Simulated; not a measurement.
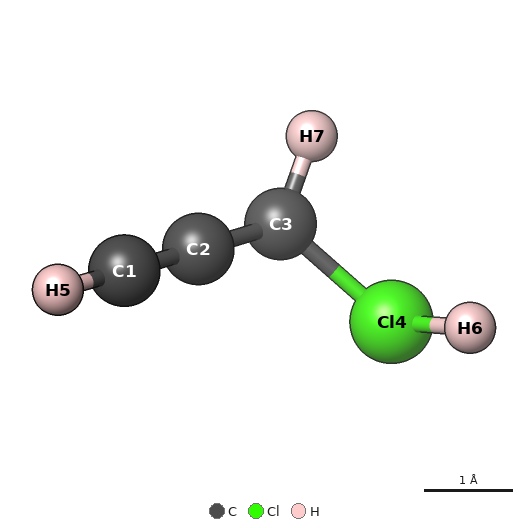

Numbered structure. Computed geometry: PBE0-D4/def2-TZVP optimisation. No frequency run is at hand to confirm it as a minimum.

Give these bond angles: C2–C1–H5, C1–C2–C3, C2–C3–Cl4, C2–C3–H7, Cl4–C3–H7, C3–Cl4–H6.

```
    angle  degrees
 C2–C1–H5    178.8
 C1–C2–C3    178.0
C2–C3–Cl4    115.8
 C2–C3–H7    121.2
Cl4–C3–H7    110.7
C3–Cl4–H6    116.9
```

Timing: the PBE0-D4/def2-TZVP run behind this (7 atoms in its input) took 34 s of wall time on 2 threads of Arm Neoverse V1. The host was shared, and the program was a development build.
